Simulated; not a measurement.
# Geometry relaxation of C$_{2}$H$_{6}$AlBrClF (part 1 of 2)

C$_{2}$H$_{6}$AlBrClF, computed with RHF/def2-SVP.

It belongs to a series of runs on one base structure; here: end point A relaxed. Figures and captions count atoms from 1; the log counts them from 0 in places.

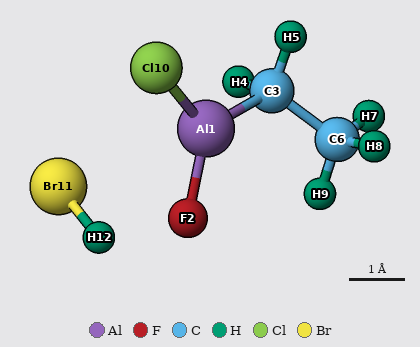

**Figure 1.** The structure as given in the input (ball-and-stick view, seen at a tilt; atoms are numbered from 1 in the order of the input). Sticks mark near contacts.

### The input
```yaml
crystal:
  periodic: [false, false, false]
  atoms:
    - { symbol: Al, position_ang: [-0.068007, 0.212952, -0.170134] }
    - { symbol: F, position_ang: [-0.255421, 0.271016, 1.496472] }
    - { symbol: C, position_ang: [1.713546, 0.037997, -0.936024] }
    - { symbol: H, position_ang: [1.934794, -1.036258, -0.949765] }
    - { symbol: H, position_ang: [1.679394, 0.338031, -1.987742] }
    - { symbol: C, position_ang: [2.84507, 0.782117, -0.204425] }
    - { symbol: H, position_ang: [3.815618, 0.569553, -0.655665] }
    - { symbol: H, position_ang: [2.702482, 1.864859, -0.240388] }
    - { symbol: H, position_ang: [2.904119, 0.496458, 0.8476] }
    - { symbol: Cl, position_ang: [-1.853884, 0.433693, -1.243301] }
    - { symbol: Br, position_ang: [-0.323385, -3.015586, 1.422688] }
    - { symbol: H, position_ang: [-0.412026, -1.732932, 2.176484] }
basis:
  gaussian: { orbitals: def2-SVP }
hamiltonian:
  xc: hf
relax:
  f_tol: 0.03
  max_steps: 50
output:
  orbitals: {}
```

Hardware: 4 threads of Intel Xeon (Granite Rapids), 32 GiB of memory available, shared host.

Command:
```bash
dft run input.yaml --threads 4 --pin off --max-ram 5120MiB --backend cpu --events-out ev --progress --plain --runs-dir out
```

### What the program printed
```
The last accepted step is kept in [file] (removed where the run ends without a failure and the disk answers)
Engine: dft, x86_64-unknown-linux-gnu
Functional definition: HF
  exchange = exact_x
  correlation = 0
1460 factors; integrals over basis functions are off by at most 4.2e-4 eV
mean field evaluation 1: about -93930.2390 eV, gradient 3.7e1 eV
mean field evaluation 2: about -93930.3102 eV, gradient 3.7e1 eV
mean field evaluation 4: about -93933.4989 eV, gradient 3.3e0 eV
mean field evaluation 8: about -93933.5415 eV, gradient 2.7e-4 eV
mean field -93933.54154691 eV, -3451.9939814077 hartree, gradient 2.9e-5 eV, S^2 0.000000; 0 other end points of the search recorded, 0 dependent functions left out
the calculation of the forces begins
reference -93933.54154691 eV, -3451.9939814077 hartree; 46, 46 occupied and 94, 94 virtual orbitals, 1460 factors
relax step   1: F+E_penalty+E_count = -93933.54154691 eV  Δ(F+E_penalty+E_count) = +0.000e0 eV  max|allowed force component| = 1.605e0 eV/Å  Δτ_max = 0.0000 Å  (35 SCF iters, accepted)
these checks for a lower state are left out or cut short: starts, cluster_reference, orbital_swaps, neighbouring_geometries, increment
1460 factors; integrals over basis functions are off by at most 4.2e-4 eV
mean field evaluation 16: about -93933.6212 eV, gradient 4.6e-3 eV
mean field -93933.62118532 eV, -3451.9969080651 hartree, gradient 5.8e-5 eV, S^2 0.000000; 0 other end points of the search recorded, 0 dependent functions left out
[... from here on the field's lines of each further geometry are left out, up to the last ...]
relax step   2: F+E_penalty+E_count = -93933.62118532 eV  Δ(F+E_penalty+E_count) = -7.964e-2 eV  max|allowed force component| = 3.561e-1 eV/Å  Δτ_max = 0.0715 Å  (33 SCF iters, accepted)
relax step   3: F+E_penalty+E_count = -93933.61787504 eV  Δ(F+E_penalty+E_count) = +3.310e-3 eV  max|allowed force component| = 4.396e-1 eV/Å  Δτ_max = 0.1319 Å  (33 SCF iters, rejected (line search))
relax step   4: F+E_penalty+E_count = -93933.62778382 eV  Δ(F+E_penalty+E_count) = -6.598e-3 eV  max|allowed force component| = 3.565e-1 eV/Å  Δτ_max = 0.0630 Å  (34 SCF iters, accepted)
relax step   5: F+E_penalty+E_count = -93933.63231094 eV  Δ(F+E_penalty+E_count) = -4.527e-3 eV  max|allowed force component| = 3.317e-1 eV/Å  Δτ_max = 0.0640 Å  (33 SCF iters, accepted)
relax step   6: F+E_penalty+E_count = -93933.63526644 eV  Δ(F+E_penalty+E_count) = -2.956e-3 eV  max|allowed force component| = 3.264e-1 eV/Å  Δτ_max = 0.1240 Å  (31 SCF iters, accepted)
relax step   7: F+E_penalty+E_count = -93933.64088972 eV  Δ(F+E_penalty+E_count) = -5.623e-3 eV  max|allowed force component| = 2.236e-1 eV/Å  Δτ_max = 0.0353 Å  (33 SCF iters, accepted)
relax step   8: F+E_penalty+E_count = -93933.64560328 eV  Δ(F+E_penalty+E_count) = -4.714e-3 eV  max|allowed force component| = 1.627e-1 eV/Å  Δτ_max = 0.0869 Å  (33 SCF iters, accepted)
relax step   9: F+E_penalty+E_count = -93933.64882556 eV  Δ(F+E_penalty+E_count) = -3.222e-3 eV  max|allowed force component| = 9.028e-2 eV/Å  Δτ_max = 0.0682 Å  (34 SCF iters, accepted)
relax step  10: F+E_penalty+E_count = -93933.65058548 eV  Δ(F+E_penalty+E_count) = -1.760e-3 eV  max|allowed force component| = 7.360e-2 eV/Å  Δτ_max = 0.0642 Å  (33 SCF iters, accepted)
relax step  11: F+E_penalty+E_count = -93933.65107608 eV  Δ(F+E_penalty+E_count) = -4.906e-4 eV  max|allowed force component| = 1.012e-1 eV/Å  Δτ_max = 0.0352 Å  (33 SCF iters, accepted)
relax step  12: F+E_penalty+E_count = -93933.65200618 eV  Δ(F+E_penalty+E_count) = -9.301e-4 eV  max|allowed force component| = 6.089e-2 eV/Å  Δτ_max = 0.0255 Å  (33 SCF iters, accepted)
relax step  13: F+E_penalty+E_count = -93933.65389101 eV  Δ(F+E_penalty+E_count) = -1.885e-3 eV  max|allowed force component| = 6.722e-2 eV/Å  Δτ_max = 0.0778 Å  (33 SCF iters, accepted)
relax step  14: F+E_penalty+E_count = -93933.65271102 eV  Δ(F+E_penalty+E_count) = +1.180e-3 eV  max|allowed force component| = 3.161e-1 eV/Å  Δτ_max = 0.1668 Å  (32 SCF iters, rejected (line search))
relax step  15: F+E_penalty+E_count = -93933.63213957 eV  Δ(F+E_penalty+E_count) = +2.175e-2 eV  max|allowed force component| = 4.483e-1 eV/Å  Δτ_max = 0.0834 Å  (34 SCF iters, rejected (line search))
relax step  16: F+E_penalty+E_count = -93933.65592505 eV  Δ(F+E_penalty+E_count) = -2.034e-3 eV  max|allowed force component| = 3.282e-2 eV/Å  Δτ_max = 0.0416 Å  (34 SCF iters, accepted)
relax step  17: F+E_penalty+E_count = -93933.65831857 eV  Δ(F+E_penalty+E_count) = -2.394e-3 eV  max|allowed force component| = 1.100e-1 eV/Å  Δτ_max = 0.0981 Å  (32 SCF iters, accepted)
relax step  18: F+E_penalty+E_count = -93933.65445977 eV  Δ(F+E_penalty+E_count) = +3.859e-3 eV  max|allowed force component| = 2.981e-1 eV/Å  Δτ_max = 0.1377 Å  (32 SCF iters, rejected (line search))
relax step  19: F+E_penalty+E_count = -93933.66224065 eV  Δ(F+E_penalty+E_count) = -3.922e-3 eV  max|allowed force component| = 4.698e-2 eV/Å  Δτ_max = 0.0687 Å  (34 SCF iters, accepted)
relax step  20: F+E_penalty+E_count = -93933.66514728 eV  Δ(F+E_penalty+E_count) = -2.907e-3 eV  max|allowed force component| = 9.062e-2 eV/Å  Δτ_max = 0.0733 Å  (32 SCF iters, accepted)
relax step  21: F+E_penalty+E_count = -93933.66743795 eV  Δ(F+E_penalty+E_count) = -2.291e-3 eV  max|allowed force component| = 1.692e-1 eV/Å  Δτ_max = 0.1096 Å  (32 SCF iters, accepted)
relax step  22: F+E_penalty+E_count = -93933.66829012 eV  Δ(F+E_penalty+E_count) = -8.522e-4 eV  max|allowed force component| = 1.925e-1 eV/Å  Δτ_max = 0.0535 Å  (32 SCF iters, accepted)
relax step  23: F+E_penalty+E_count = -93933.67071925 eV  Δ(F+E_penalty+E_count) = -2.429e-3 eV  max|allowed force component| = 1.106e-1 eV/Å  Δτ_max = 0.0225 Å  (33 SCF iters, accepted)
relax step  24: F+E_penalty+E_count = -93933.67215049 eV  Δ(F+E_penalty+E_count) = -1.431e-3 eV  max|allowed force component| = 7.635e-2 eV/Å  Δτ_max = 0.0419 Å  (33 SCF iters, accepted)
relax step  25: F+E_penalty+E_count = -93933.67299859 eV  Δ(F+E_penalty+E_count) = -8.481e-4 eV  max|allowed force component| = 8.672e-2 eV/Å  Δτ_max = 0.0598 Å  (33 SCF iters, accepted)
relax step  26: F+E_penalty+E_count = -93933.67335721 eV  Δ(F+E_penalty+E_count) = -3.586e-4 eV  max|allowed force component| = 8.197e-2 eV/Å  Δτ_max = 0.0341 Å  (33 SCF iters, accepted)
relax step  27: F+E_penalty+E_count = -93933.67352989 eV  Δ(F+E_penalty+E_count) = -1.727e-4 eV  max|allowed force component| = 6.690e-2 eV/Å  Δτ_max = 0.0088 Å  (26 SCF iters, accepted)
the calculation of the forces begins
reference -93933.67376486 eV, -3451.9988403278 hartree; 46, 46 occupied and 94, 94 virtual orbitals, 1460 factors
relax step  28: F+E_penalty+E_count = -93933.67376486 eV  Δ(F+E_penalty+E_count) = -2.350e-4 eV  max|allowed force component| = 2.749e-2 eV/Å  Δτ_max = 0.0214 Å  (33 SCF iters, accepted)
```

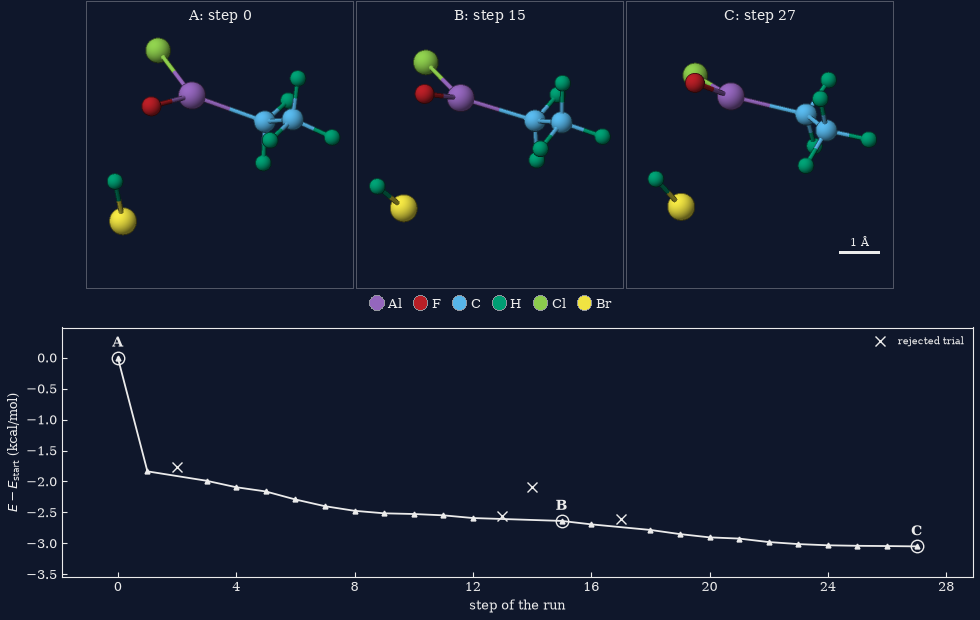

**Figure 2.** Frames of the relaxation (ball-and-stick view, seen at a tilt) above the curves, on which the letters mark them (the first geometry is step 0 here and step 1 in the log).

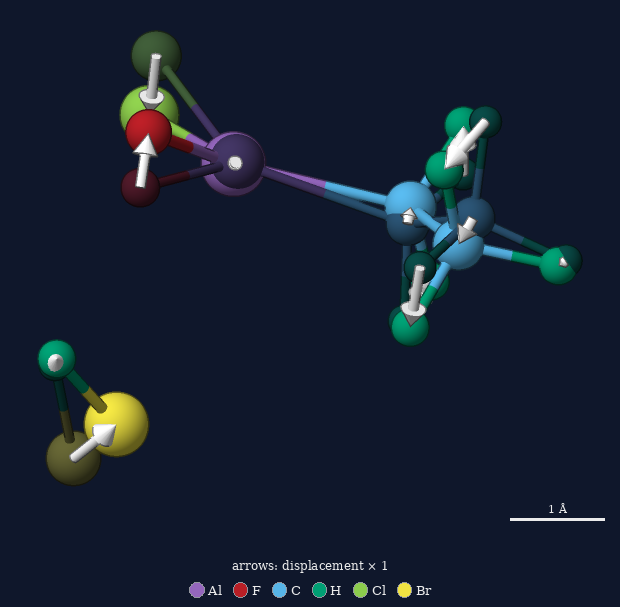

**Figure 3.** Start (faint) and end (solid) with the displacements as white arrows, at true length (ball-and-stick view, seen at a tilt). The two geometries are laid on each other by the best rigid fit. Over 27 geometry steps the energy falls by 3.05 kcal/mol. Largest force component: 1.6 eV/Å at the start, 0.027 eV/Å at the end. The line search rejected the trial steps at points 2, 13, 14, 17 (counted from 0) and went back. H9 moves most after the best rigid fit: 0.77 Å. Largest moves by element: H 0.77 Å, Cl 0.76 Å, Br 0.75 Å, F 0.60 Å, C 0.32 Å, Al 0.14 Å. Among the contacts that change: Br11–H12 1.490 → 1.413 Å, Al1–F2 1.678 → 1.662 Å, Al1–Cl10 2.095 → 2.106 Å, C3–C6 1.539 → 1.535 Å. Among the angles that change: C3–Al1–Cl10 126.0° → 122.3°, Al1–C3–H5 109.0° → 106.9°. (Atoms are counted from 1 in the order of the input.)

```
1460 factors; integrals over basis functions are off by at most 3.9e-4 eV
mean field -93933.67376486 eV, -3451.9988403278 hartree, gradient 5.9e-5 eV, S^2 0.000000; 1 other end points of the search recorded, 0 dependent functions left out
the calculation of the forces begins
reference -93933.67376486 eV, -3451.9988403278 hartree; 46, 46 occupied and 94, 94 virtual orbitals, 1460 factors
Total energy: -93933.67376486 eV, -3451.9988403278 hartree
Atom 0 at    -0.139770     0.130681    -0.263483 Å, force    -0.003098     0.018457     0.024185 eV/Å
Atom 1 at    -0.447735     0.783338     1.234007 Å, force     0.001917    -0.015923    -0.027485 eV/Å
Atom 2 at     1.649071     0.181444    -1.038867 Å, force    -0.001738    -0.014347    -0.010751 eV/Å
Atom 3 at     1.822777    -0.774037    -1.548101 Å, force    -0.002636     0.014227     0.005580 eV/Å
Atom 4 at     1.625404     0.924686    -1.845838 Å, force     0.001358    -0.005711     0.003751 eV/Å
Atom 5 at     2.807633     0.490188    -0.080583 Å, force     0.005507    -0.001663    -0.001543 eV/Å
Atom 6 at     3.766933     0.506035    -0.603050 Å, force    -0.001953     0.002414    -0.000673 eV/Å
Atom 7 at     2.683062     1.461835     0.401885 Å, force     0.000406    -0.000832     0.002597 eV/Å
Atom 8 at     2.884157    -0.255806     0.713470 Å, force    -0.002358     0.001075     0.000236 eV/Å
Atom 9 at    -1.849386    -0.328388    -1.404811 Å, force     0.002382    -0.000163     0.003894 eV/Å
Atom 10 at     0.116084    -2.404375     1.485166 Å, force    -0.002329     0.015483     0.012358 eV/Å
Atom 11 at    -0.235929    -1.493701     2.506004 Å, force     0.002543    -0.013017    -0.012149 eV/Å
Dipole moment:     0.391055    -0.190684     0.192900 e Å
```

### Trajectory as extended XYZ (Å, eV, eV/Å), 28 frames, from step=1 to step=28
```
12
Properties=species:S:1:pos:R:3:forces:R:3 step=1 energy=-93933.54155
Al   -0.0680    0.2130   -0.1701   -0.0380  -0.0295   0.4378
F    -0.2554    0.2710    1.4965    0.0454   0.0582  -0.3990
C     1.7135    0.0380   -0.9360    0.0603   0.0225   0.0041
H     1.9348   -1.0363   -0.9498   -0.0127  -0.0029  -0.0051
H     1.6794    0.3380   -1.9877   -0.0018   0.0017  -0.0093
C     2.8451    0.7821   -0.2044   -0.0790  -0.0047  -0.0179
H     3.8156    0.5696   -0.6557    0.0177  -0.0062  -0.0144
H     2.7025    1.8649   -0.2404    0.0051  -0.0043   0.0162
H     2.9041    0.4965    0.8476    0.0010  -0.0012  -0.0028
Cl   -1.8539    0.4337   -1.2433    0.0062   0.0016  -0.0232
Br   -0.3234   -3.0156    1.4227   -0.1049   1.5692   0.8941
H    -0.4120   -1.7329    2.1765    0.1007  -1.6045  -0.8805
12
Properties=species:S:1:pos:R:3:forces:R:3 step=2 energy=-93933.62118
Al   -0.0654    0.1933   -0.1604   -0.0123   0.1659   0.3561
F    -0.2425    0.3414    1.4983    0.0301  -0.0725  -0.3517
C     1.7134    0.0304   -0.9357    0.0158  -0.0466   0.0114
H     1.9397   -1.0427   -0.9559    0.0243   0.0027  -0.0204
H     1.6733    0.3362   -1.9858   -0.0102  -0.0007   0.0013
C     2.8394    0.7781   -0.2018   -0.0256  -0.0163  -0.0062
H     3.8098    0.5820   -0.6622    0.0039   0.0047  -0.0022
H     2.6855    1.8599   -0.2198   -0.0024  -0.0124   0.0063
H     2.9082    0.4780    0.8458    0.0022   0.0034  -0.0056
Cl   -1.8456    0.4172   -1.2430   -0.0197  -0.0420  -0.0222
Br   -0.3232   -2.9789    1.4203   -0.0004   0.1152  -0.0034
H    -0.4102   -1.7730    2.1558   -0.0058  -0.1016   0.0367
12
Properties=species:S:1:pos:R:3:forces:R:3 step=3 energy=-93933.61787 accepted=F
Al   -0.0593    0.2251   -0.1924   -0.0847  -0.1967   0.4396
F    -0.2554    0.2541    1.4708    0.0538   0.1734  -0.3858
C     1.7213    0.0489   -0.9612    0.0064   0.0768  -0.0207
H     1.9432   -1.0246   -1.0084   -0.0283   0.0230   0.0170
H     1.6868    0.3818   -2.0036    0.0155  -0.0036   0.0021
C     2.8448    0.7761   -0.2040    0.0103  -0.0143  -0.0079
H     3.8171    0.5939   -0.6668    0.0006   0.0074   0.0086
H     2.6897    1.8580   -0.1925    0.0077  -0.0130  -0.0006
H     2.9107    0.4484    0.8357    0.0005  -0.0036  -0.0185
Cl   -1.8411    0.4205   -1.2804    0.0173   0.0304  -0.0126
Br   -0.3394   -2.9551    1.4776    0.0155  -0.1850  -0.1070
H    -0.4360   -1.8054    2.2810   -0.0147   0.1055   0.0857
12
Properties=species:S:1:pos:R:3:forces:R:3 step=4 energy=-93933.62778
Al   -0.0633    0.2080   -0.1706   -0.0381   0.0326   0.3565
F    -0.2473    0.3304    1.4880    0.0356  -0.0063  -0.3327
C     1.7159    0.0356   -0.9440    0.0091  -0.0083   0.0000
H     1.9411   -1.0375   -0.9735   -0.0006   0.0072  -0.0061
H     1.6772    0.3502   -1.9916    0.0003   0.0016  -0.0012
C     2.8411    0.7762   -0.2027   -0.0069  -0.0078  -0.0065
H     3.8121    0.5872   -0.6651    0.0017   0.0035   0.0002
H     2.6853    1.8578   -0.2087    0.0028  -0.0060   0.0040
H     2.9104    0.4656    0.8417    0.0014  -0.0017  -0.0060
Cl   -1.8436    0.4140   -1.2585   -0.0024  -0.0171  -0.0163
Br   -0.3261   -2.9675    1.4280    0.0053   0.0193  -0.0383
H    -0.4205   -1.7979    2.2128   -0.0082  -0.0171   0.0465
12
Properties=species:S:1:pos:R:3:forces:R:3 step=5 energy=-93933.63231
Al   -0.0623    0.2159   -0.1758   -0.0518  -0.0441   0.3317
F    -0.2500    0.3475    1.4797    0.0355   0.0204  -0.2972
C     1.7169    0.0367   -0.9493    0.0025   0.0137  -0.0097
H     1.9425   -1.0360   -0.9883   -0.0175   0.0118   0.0030
H     1.6778    0.3601   -1.9944    0.0078   0.0028  -0.0003
C     2.8412    0.7718   -0.2022    0.0107   0.0028  -0.0020
H     3.8123    0.5932   -0.6691   -0.0031   0.0012   0.0028
H     2.6811    1.8528   -0.1934    0.0064  -0.0062   0.0014
H     2.9143    0.4486    0.8382    0.0006  -0.0039  -0.0094
Cl   -1.8415    0.4008   -1.2719    0.0095  -0.0045  -0.0096
Br   -0.3218   -2.9431    1.4127    0.0041   0.0200  -0.0245
H    -0.4281   -1.8264    2.2696   -0.0047  -0.0139   0.0136
12
Properties=species:S:1:pos:R:3:forces:R:3 step=6 energy=-93933.63527
Al   -0.0639    0.2121   -0.1715   -0.0580  -0.1346   0.2502
F    -0.2529    0.3986    1.4749    0.0269   0.0677  -0.2160
C     1.7143    0.0288   -0.9499   -0.0094   0.0428  -0.0289
H     1.9435   -1.0424   -1.0061   -0.0364   0.0233   0.0140
H     1.6706    0.3670   -1.9907    0.0175   0.0038   0.0080
C     2.8376    0.7578   -0.1968    0.0464   0.0284   0.0119
H     3.8074    0.6022   -0.6761   -0.0224  -0.0007   0.0156
H     2.6659    1.8373   -0.1597    0.0133  -0.0291  -0.0037
H     2.9231    0.4114    0.8357   -0.0002  -0.0003  -0.0278
Cl   -1.8396    0.3555   -1.2852    0.0241   0.0095   0.0070
Br   -0.2950   -2.8511    1.3339   -0.0415   0.2915   0.2962
H    -0.4287   -1.8553    2.3474    0.0397  -0.3021  -0.3264
12
Properties=species:S:1:pos:R:3:forces:R:3 step=7 energy=-93933.64089
Al   -0.0652    0.2019   -0.1623   -0.0321  -0.0465   0.2236
F    -0.2496    0.4164    1.4807    0.0223   0.0151  -0.1924
C     1.7126    0.0252   -0.9429   -0.0016   0.0171  -0.0178
H     1.9424   -1.0460   -0.9922   -0.0182   0.0168   0.0029
H     1.6671    0.3565   -1.9858    0.0094   0.0035   0.0080
C     2.8374    0.7595   -0.1965    0.0243   0.0164   0.0061
H     3.8061    0.5981   -0.6753   -0.0123  -0.0013   0.0089
H     2.6675    1.8392   -0.1686    0.0074  -0.0228  -0.0013
H     2.9235    0.4213    0.8384    0.0004   0.0003  -0.0186
Cl   -1.8410    0.3519   -1.2731    0.0046  -0.0078  -0.0042
Br   -0.2944   -2.8537    1.3203   -0.0202   0.1626   0.1287
H    -0.4241   -1.8483    2.3131    0.0159  -0.1535  -0.1440
12
Properties=species:S:1:pos:R:3:forces:R:3 step=8 energy=-93933.64560
Al   -0.0673    0.1787   -0.1427    0.0042   0.0254   0.1627
F    -0.2446    0.4577    1.4902    0.0131  -0.0171  -0.1364
C     1.7087    0.0152   -0.9311    0.0072   0.0050  -0.0105
H     1.9425   -1.0550   -0.9794    0.0011   0.0100  -0.0091
H     1.6569    0.3441   -1.9744    0.0030   0.0039   0.0092
C     2.8358    0.7552   -0.1931    0.0028   0.0034  -0.0007
H     3.8017    0.5960   -0.6777   -0.0028  -0.0027   0.0038
H     2.6627    1.8342   -0.1660    0.0012  -0.0189   0.0009
H     2.9296    0.4188    0.8416    0.0010   0.0023  -0.0097
Cl   -1.8431    0.3165   -1.2555   -0.0199  -0.0201  -0.0152
Br   -0.2831   -2.7978    1.2547   -0.0148   0.0870   0.0570
H    -0.4177   -1.8418    2.2893    0.0039  -0.0783  -0.0521
12
Properties=species:S:1:pos:R:3:forces:R:3 step=9 energy=-93933.64883
Al   -0.0640    0.1623   -0.1299    0.0314   0.0034  -0.0543
F    -0.2352    0.4893    1.4871   -0.0119   0.0250   0.0903
C     1.7100    0.0137   -0.9278    0.0073   0.0079  -0.0100
H     1.9483   -1.0548   -0.9848    0.0102   0.0010  -0.0157
H     1.6511    0.3493   -1.9687    0.0009   0.0023   0.0063
C     2.8390    0.7539   -0.1928   -0.0087  -0.0081  -0.0032
H     3.8022    0.6016   -0.6847    0.0025  -0.0024   0.0011
H     2.6615    1.8316   -0.1576   -0.0012  -0.0115   0.0023
H     2.9411    0.4113    0.8389    0.0017   0.0030  -0.0028
Cl   -1.8425    0.2716   -1.2443   -0.0238  -0.0179  -0.0216
Br   -0.2964   -2.7463    1.2119   -0.0136   0.0788   0.0837
H    -0.4328   -1.8616    2.3087    0.0052  -0.0814  -0.0762
```

The run behind this (12 atoms in its input) took 35 s of wall time on 4 threads of Intel Xeon 6975P-C (Granite Rapids). The machine was shared with other jobs. The program was a development build.
